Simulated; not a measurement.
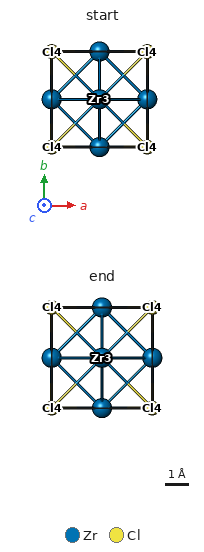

The structure of a crystal of Zr3Cl (built on the Cu3Au (L1_2)_221 type) (coarse preliminary run) before (top) and after (bottom) a relaxation, at one scale.

Style: ball-and-stick. Shown: the cell of the calculation, along the c axis.

Case: Cu3Au (L1_2) type (Pm-3m, No. 221).

Computed with an electronic-structure code, DFT PBE, scalar-relativistic, plane waves, PAW. Settings: plane-wave cutoff 420 eV; k-point mesh 4 × 4 × 4; occupations gaussian; smearing width 0.1 eV; no spin polarisation; cell and atoms relaxed; force threshold 0.04 eV/Å; at most 70 steps.

### Describe what moved and what it gained.

After 2 accepted moves (3 points after the start) the energy has fallen by 126 meV per atom. All forces vanish by symmetry, so only the cell relaxes. Pressure: 14.95 GPa at the start and 0.30 GPa at the end. At 1 point the geometry stayed and the basis and grid were re-selected for the new cell (energy shift of 0.5 meV per atom at most each time). No atom moves by more than 0.005 Å relative to the cell. The drawn cell changes as follows: a = b = c 4.178 → 4.398 Å (+5.3 %); the volume changes by +16.6 %. Some distances before and after: Cl–Zr 2.954 → 3.110 Å, Zr–Zr 2.954 → 3.110 Å. The space group stays Pm-3m (No. 221).

Limits of the set-up: the k-point mesh may be coarse for a cell with partly filled bands.

The PBE cell relaxation behind this (4 atoms in its input) needed 5.6 s of wall time on one thread of Arm Neoverse V1, with a peak memory of 0.33 GiB. Launch command: `dft run input.yaml --threads 1 --pin off --max-ram 2560MiB --backend cpu --events-out ev --progress --plain --runs-dir out`. The host was shared with other jobs. The program was a development build.
